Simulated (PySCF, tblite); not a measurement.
# C3H7GeNO: a rotation path, then NMR shifts on frames, part 2 of 2

tblite 0.8.0 and PySCF 2.14.0. Atoms count from 0. Earlier steps stand in the parts before.

## 5. NMR shieldings: image 4, PBE0/pcSseg-1

The job: settings as JSON, then the geometry in Å.

```
{"job": {"kind": "nmr", "xc": "PBE0", "basis": "pcSseg-1", "pop": false}, "charge": 0, "multiplicity": 1}
C      2.036300    -0.095500    -0.446000
C      0.910400     0.235200     0.519900
O     -0.120700    -0.736800     0.410800
Ge    -1.836200    -0.473000     0.407100
C     -2.375300     0.534100    -1.152200
N     -2.714600     1.126700    -2.070800
H      2.816500     0.656500    -0.362500
H      2.451900    -1.072400    -0.215100
H      1.662500    -0.111300    -1.466800
H      1.284800     0.220700     1.549800
H      0.528900     1.240200     0.307700
H     -2.290200     0.341600     1.594900
H     -2.358800    -1.865600     0.321700
```

Level: GIAO PBE0/pcSseg-1 NMR shielding, non-relativistic, gas phase.

Output:

```text
coarse grid: 50560 points
cycle   1  E = -2324.5356247026  dE = -5.366e-02  |g| = 1.162e+00  |ddm| = 3.324e+00
cycle   2  E = -2324.1369560805  dE =  3.987e-01  |g| = 1.822e+00  |ddm| = 1.856e+00
cycle   3  E = -2324.6720698030  dE = -5.351e-01  |g| = 3.795e-01  |ddm| = 1.446e+00
cycle   4  E = -2324.6972524399  dE = -2.518e-02  |g| = 1.294e-01  |ddm| = 2.529e-01
cycle   5  E = -2324.6994148486  dE = -2.162e-03  |g| = 7.248e-02  |ddm| = 1.035e-01
cycle   6  E = -2324.7004416748  dE = -1.027e-03  |g| = 6.181e-03  |ddm| = 4.736e-02
cycle   7  E = -2324.7004470325  dE = -5.358e-06  |g| = 1.924e-03  |ddm| = 5.645e-03
final grid: 106472 points
cycle   8  E = -2324.7004785791  dE =  1.994e-07  |g| = 2.214e-03  |ddm| = 3.007e-03
cycle   9  E = -2324.7004780129  dE =  5.662e-07  |g| = 2.806e-03  |ddm| = 3.123e-03
cycle  10  E = -2324.7004795944  dE = -1.582e-06  |g| = 4.434e-04  |ddm| = 1.759e-03
cycle  11  E = -2324.7004796342  dE = -3.976e-08  |g| = 7.475e-05  |ddm| = 3.005e-04
cycle  12  E = -2324.7004796353  dE = -1.163e-09  |g| = 2.047e-05  |ddm| = 5.129e-05
cycle  13  E = -2324.7004796354  dE = -7.685e-11  |g| = 2.974e-06  |ddm| = 1.500e-05
converged SCF energy = -2324.7004796354

GIAO shielding tensors (ppm)
atom      isotropic    diamagn.    paramagn.     s11        s22        s33       span
  0 C      165.939     247.833     -81.894    147.382    164.808    185.626     38.244
  1 C      119.595     244.835    -125.241     84.593    105.265    168.925     84.332
  2 O      312.779     402.851     -90.072    279.452    319.322    339.564     60.111
  3 Ge    1432.008    2754.789   -1322.781   1286.194   1394.762   1615.068    328.874
  4 C       64.629     264.168    -199.539    -51.279    -45.054    290.222    341.501
  5 N      -92.311     337.901    -430.213   -299.107   -282.495    304.667    603.774
  6 H       30.731      28.868       1.863     26.763     27.605     37.825     11.062
  7 H       30.110      29.436       0.674     26.483     28.143     35.704      9.221
  8 H       30.194      31.020      -0.826     26.210     29.441     34.929      8.719
  9 H       27.525      30.036      -2.511     22.120     27.323     33.131     11.011
 10 H       27.833      32.440      -4.607     22.396     28.484     32.619     10.223
 11 H       26.500      27.355      -0.855     20.044     21.822     37.634     17.590
 12 H       26.810      27.404      -0.595     19.920     21.987     38.522     18.602
```

It took 11 s on 1 thread of Intel Xeon 6975P-C, shared host; peak memory 0.79 GiB.

This run: δ C4 122.3, C1 67.3, C0 21.0, O2 23.3, H11 5.22, H12 4.91 ppm.

## 6. NMR shieldings: image 6, PBE0/pcSseg-1

The job: settings as JSON, then the geometry in Å.

```
{"job": {"kind": "nmr", "xc": "PBE0", "basis": "pcSseg-1", "pop": false}, "charge": 0, "multiplicity": 1}
C      1.713200     0.102500    -0.558200
C      0.990400     0.069300     0.779200
O     -0.128500    -0.800700     0.749500
Ge    -1.781100    -0.381500     0.420700
C     -1.990400     0.242900    -1.395800
N     -2.105700     0.620400    -2.470100
H      2.556200     0.786400    -0.502800
H      2.074400    -0.890800    -0.810400
H      1.036200     0.433100    -1.344400
H      1.656400    -0.317200     1.557800
H      0.685300     1.084300     1.060100
H     -2.243900     0.744000     1.315400
H     -2.466900    -1.692000     0.597500
```

With the program's defaults for keys left out, this is: GIAO PBE0/pcSseg-1 NMR shielding, non-relativistic, gas phase.

Output:

```text
coarse grid: 50560 points
cycle   1  E = -2324.5365770090  dE = -4.796e-02  |g| = 1.160e+00  |ddm| = 3.322e+00
cycle   2  E = -2324.1432601887  dE =  3.933e-01  |g| = 1.814e+00  |ddm| = 1.843e+00
cycle   3  E = -2324.6719169567  dE = -5.287e-01  |g| = 3.810e-01  |ddm| = 1.438e+00
cycle   4  E = -2324.6974506420  dE = -2.553e-02  |g| = 1.284e-01  |ddm| = 2.546e-01
cycle   5  E = -2324.6995458578  dE = -2.095e-03  |g| = 7.282e-02  |ddm| = 1.031e-01
cycle   6  E = -2324.7005859128  dE = -1.040e-03  |g| = 6.116e-03  |ddm| = 4.753e-02
cycle   7  E = -2324.7005911031  dE = -5.190e-06  |g| = 1.923e-03  |ddm| = 5.615e-03
final grid: 106472 points
cycle   8  E = -2324.7006444541  dE =  1.931e-07  |g| = 2.211e-03  |ddm| = 2.967e-03
cycle   9  E = -2324.7006439255  dE =  5.286e-07  |g| = 2.775e-03  |ddm| = 3.141e-03
cycle  10  E = -2324.7006454696  dE = -1.544e-06  |g| = 4.253e-04  |ddm| = 1.743e-03
cycle  11  E = -2324.7006455060  dE = -3.639e-08  |g| = 7.200e-05  |ddm| = 2.948e-04
cycle  12  E = -2324.7006455071  dE = -1.085e-09  |g| = 2.037e-05  |ddm| = 4.972e-05
cycle  13  E = -2324.7006455072  dE = -8.095e-11  |g| = 2.667e-06  |ddm| = 1.417e-05
converged SCF energy = -2324.7006455072

GIAO shielding tensors (ppm)
atom      isotropic    diamagn.    paramagn.     s11        s22        s33       span
  0 C      166.577     249.824     -83.247    148.055    167.319    184.357     36.302
  1 C      117.786     244.310    -126.524     83.572    102.001    167.785     84.214
  2 O      302.790     402.312     -99.522    257.858    304.152    346.359     88.501
  3 Ge    1432.474    2755.075   -1322.601   1267.312   1415.392   1614.718    347.406
  4 C       63.335     264.622    -201.287    -54.812    -45.807    290.623    345.435
  5 N      -92.541     337.819    -430.361   -294.532   -282.660    299.567    594.099
  6 H       30.732      29.682       1.050     26.868     27.471     37.858     10.990
  7 H       30.080      30.478      -0.398     26.853     27.829     35.557      8.704
  8 H       29.902      32.868      -2.967     25.121     30.208     34.376      9.256
  9 H       27.380      29.341      -1.961     21.925     26.962     33.253     11.328
 10 H       27.835      31.558      -3.723     22.987     27.647     32.871      9.884
 11 H       26.547      27.592      -1.045     20.195     21.805     37.641     17.446
 12 H       26.828      27.349      -0.521     19.988     21.843     38.653     18.665
```

Run time: 12 s. Hardware: 1 thread of Intel Xeon 6975P-C, shared host; peak memory 0.86 GiB.

In short: δ C4 123.6, C1 69.1, C0 20.3, O2 33.3, H11 5.17, H12 4.89 ppm.

## 7. Shielding tensors: image 8, PBE0/pcSseg-1

The job: settings as JSON, then the geometry in Å.

```
{"job": {"kind": "nmr", "xc": "PBE0", "basis": "pcSseg-1", "pop": false}, "charge": 0, "multiplicity": 1}
C      1.450600     0.387300    -0.498100
C      1.090100    -0.121800     0.887900
O     -0.160000    -0.780000     0.932900
Ge    -1.714500    -0.264800     0.361000
C     -1.754700    -0.190600    -1.570200
N     -1.778200    -0.139900    -2.713400
H      2.455200     0.802300    -0.493000
H      1.403700    -0.425300    -1.220200
H      0.747300     1.163000    -0.806000
H      1.823000    -0.864500     1.220900
H      1.094000     0.710800     1.601500
H     -2.092000     1.112100     0.854600
H     -2.569000    -1.388100     0.840800
```

Level: GIAO PBE0/pcSseg-1 NMR shielding, non-relativistic, gas phase.

Output:

```text
coarse grid: 50560 points
cycle   1  E = -2324.5362300477  dE = -3.914e-02  |g| = 1.159e+00  |ddm| = 3.324e+00
cycle   2  E = -2324.1494731051  dE =  3.868e-01  |g| = 1.804e+00  |ddm| = 1.834e+00
cycle   3  E = -2324.6702803694  dE = -5.208e-01  |g| = 3.817e-01  |ddm| = 1.433e+00
cycle   4  E = -2324.6959947486  dE = -2.571e-02  |g| = 1.289e-01  |ddm| = 2.562e-01
cycle   5  E = -2324.6981314913  dE = -2.137e-03  |g| = 7.245e-02  |ddm| = 1.041e-01
cycle   6  E = -2324.6991591660  dE = -1.028e-03  |g| = 5.998e-03  |ddm| = 4.799e-02
cycle   7  E = -2324.6991641219  dE = -4.956e-06  |g| = 1.870e-03  |ddm| = 5.579e-03
final grid: 106472 points
cycle   8  E = -2324.6992241447  dE =  1.629e-07  |g| = 2.148e-03  |ddm| = 2.875e-03
cycle   9  E = -2324.6992236561  dE =  4.886e-07  |g| = 2.694e-03  |ddm| = 3.052e-03
cycle  10  E = -2324.6992250944  dE = -1.438e-06  |g| = 4.207e-04  |ddm| = 1.697e-03
cycle  11  E = -2324.6992251298  dE = -3.544e-08  |g| = 7.228e-05  |ddm| = 2.926e-04
cycle  12  E = -2324.6992251309  dE = -1.105e-09  |g| = 1.994e-05  |ddm| = 4.937e-05
cycle  13  E = -2324.6992251310  dE = -8.822e-11  |g| = 2.980e-06  |ddm| = 1.463e-05
converged SCF energy = -2324.6992251310

GIAO shielding tensors (ppm)
atom      isotropic    diamagn.    paramagn.     s11        s22        s33       span
  0 C      164.394     252.212     -87.818    149.924    163.581    179.676     29.752
  1 C      118.623     242.815    -124.192     86.053    101.964    167.853     81.799
  2 O      296.879     401.798    -104.920    241.579    289.536    359.521    117.941
  3 Ge    1442.685    2755.329   -1312.644   1298.469   1414.842   1614.744    316.275
  4 C       62.211     264.495    -202.285    -56.507    -47.046    290.185    346.692
  5 N      -92.199     337.859    -430.058   -290.306   -282.290    295.998    586.304
  6 H       30.438      29.835       0.603     26.552     27.273     37.489     10.937
  7 H       29.903      32.448      -2.545     26.582     28.689     34.437      7.855
  8 H       30.148      33.375      -3.227     26.444     30.227     33.773      7.329
  9 H       27.310      29.062      -1.752     21.890     26.747     33.294     11.404
 10 H       27.607      30.025      -2.418     22.454     27.059     33.309     10.855
 11 H       26.453      27.826      -1.373     20.501     21.353     37.505     17.005
 12 H       26.878      27.263      -0.385     20.021     21.890     38.724     18.703
```

Run time: 12 s. Hardware: 1 thread of Intel Xeon 6975P-C, shared host; peak memory 0.79 GiB.

Key values: δ C4 124.7, C1 68.3, C0 22.5, O2 39.2, H11 5.26, H12 4.84 ppm.

## 8. Comparing the runs: NMR shifts

Shifts (ppm) of some atoms, chosen among heavy atoms and hydrogens apart, with basis size and wall time:

```tsv
frame	C4	C1	C0	H9	H7	O2	Ge3	functions	time
image 0	122.3	67.7	21.3	3.80	1.31	26.6	-99	161	16 s
image 2	121.9	67.4	20.8	3.91	1.53	30.8	-101	161	12 s
image 4	122.3	67.3	21.0	4.19	1.61	23.3	-101	161	11 s
image 6	123.6	69.1	20.3	4.34	1.64	33.3	-102	161	12 s
image 8	124.7	68.3	22.5	4.41	1.81	39.2	-112	161	12 s
```

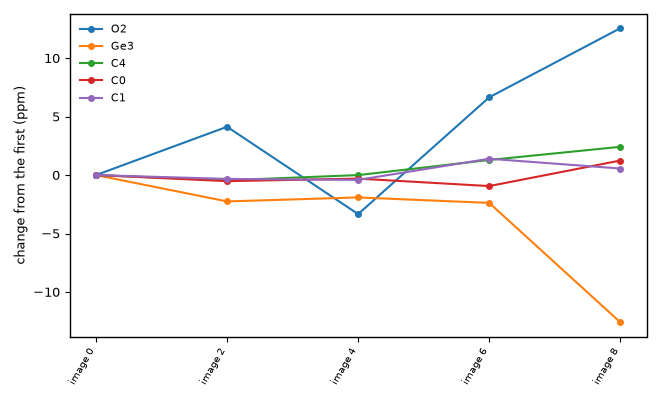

How five of the tabulated atoms move from run to run.

## 9. Outcome

What follows sums up all 2 parts.

| quantity | value |
| --- | --- |
| lowest and highest image | -0.080 and 0.004 eV |
| 13C shifts against TMS (PBE0/pcSseg-1, image 0) | 122.3, 67.7, 21.3 ppm |
| 1H shifts against TMS (PBE0/pcSseg-1, image 0) | 5.21, 4.95, 4.35, 3.80, 1.58, 1.31, 0.99 ppm |
| 17O shifts against H2O (PBE0/pcSseg-1, image 0) | 26.6 ppm |
| 73Ge shifts against GeMe4 (PBE0/pcSseg-1, image 0) | -99 ppm |
| 15N shifts against NH3 (PBE0/pcSseg-1, image 0) | 359.6 ppm |
| surface potential, least and greatest | -1.67 V and 1.72 V |
| range of the shift of O2 | 23.3 to 39.2 ppm |

In words: The band dips 1.8 kcal/mol below its start, so the start is not the lowest point of the turn; from the lowest image the climb to the highest is 1.9 kcal/mol (GFN2-xTB, rough). Shifts at one fixed geometry are not the observed spectrum, which averages over the motion. In the first frame run (image 0): The largest span, 598 ppm, is at N5, where the paramagnetic term is -429 ppm. By nearest atom (PBE0/pcSseg-1), the HOMO sits on O2 59 %; H10 13 % and the LUMO on C4 24 %; N5 21 %. In ppm, O2 moves most: its shift spreads over 15.9 ppm, from 23.3 (image 4) to 39.2 (image 8). Spin-orbit coupling is left out, which matters for shieldings and couplings at and beside the heavy atoms.
